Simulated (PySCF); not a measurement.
## Single-point calculation of C$_{2}$H$_{4}$S

C$_{2}$H$_{4}$S, multiplicity 3, computed with RPA (PBE)/aug-cc-pVDZ, UKS (PySCF 2.14.0).

The geometry is that of the parent species in another charge or spin state. The geometry comes from this level: PBE0-D4/def2-TZVP.

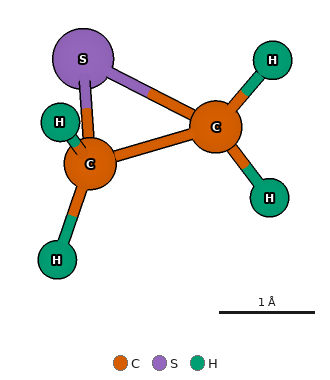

The structure as given in the input (ball-and-stick view, seen at a tilt). Bond lengths as drawn: C–C 1.48 Å, C–H 1.08 Å and C–S 1.80 Å.

Input (input.py):
```python
from pyscf import gto, dft
from pyscf.gw.urpa import URPA

system = gto.M(
    atom='''
C     -0.974664     0.233343    -0.982998
C      1.135272    -0.068181     0.822919
S     -1.697182    -1.745351     1.691456
H     -0.847996    -0.734026    -2.784190
H     -1.950292     2.033818    -1.034209
H      1.616283     1.524102     2.018492
H      2.718579    -1.243723     0.268492
''',
    basis='aug-cc-pvdz',
    max_memory=1860,
    verbose=3,
    charge=0,
    unit='bohr',
    spin=2,
)

calc0 = dft.UKS(system)
calc0.xc = 'pbe'
calc0.grids.level = 5
calc0.conv_tol = 1e-10
calc0.kernel()
if not calc0.converged:
    calc0 = calc0.newton().run(calc0.mo_coeff, calc0.mo_occ)

rpa = URPA(calc0, frozen=7)
rpa.kernel()
e_exx = calc0.to_hf().energy_tot(calc0.make_rdm1())
e_final = e_exx + rpa.e_corr
print(f'total energy: {e_final:.8f} hartree')
```

Hardware: 1 thread of Arm Neoverse V2, 24 GiB of memory available, shared host.

Run as:
```bash
OMP_NUM_THREADS=1 python input.py
```

Log:
```
WARN: HOMO -0.0796145837774205 >= LUMO -0.260463216008437

WARN: HOMO -0.0118291197063039 >= LUMO -0.204323282490793

WARN: HOMO -0.0628085006114163 >= LUMO -0.228497606205197

WARN: HOMO -0.0579733659011707 >= LUMO -0.218790688216045

WARN: HOMO -0.0575276147647381 >= LUMO -0.218592086726334

WARN: HOMO -0.0568109853264285 >= LUMO -0.217251324906065

WARN: HOMO -0.0573151259660021 >= LUMO -0.217886958477807

WARN: HOMO -0.0573153493497247 >= LUMO -0.217843076553371

WARN: HOMO -0.0572945469438388 >= LUMO -0.217806707965994

WARN: HOMO -0.0572779568202821 >= LUMO -0.217787060985617

WARN: HOMO -0.0572779560936283 >= LUMO -0.217787011731264

WARN: HOMO -0.0572772100241474 >= LUMO -0.217786436065738

converged SCF energy = -476.351336136714  <S^2> = 2.002554  2S+1 = 3.0017022
E(URPA) = -476.105107024915  E_corr = -0.700693270145671  E_hf = -475.404413754769
total energy: -476.08453834 hartree
```

Results in brief:

```csv
quantity,value
outcome,converged
total energy,−476.084538 hartree
SCF energy,−476.351336 hartree
correlation energy,−0.700693 hartree
basis functions,109
⟨S²⟩,2.003
wall time,32 s
peak memory,0.59 GiB
```
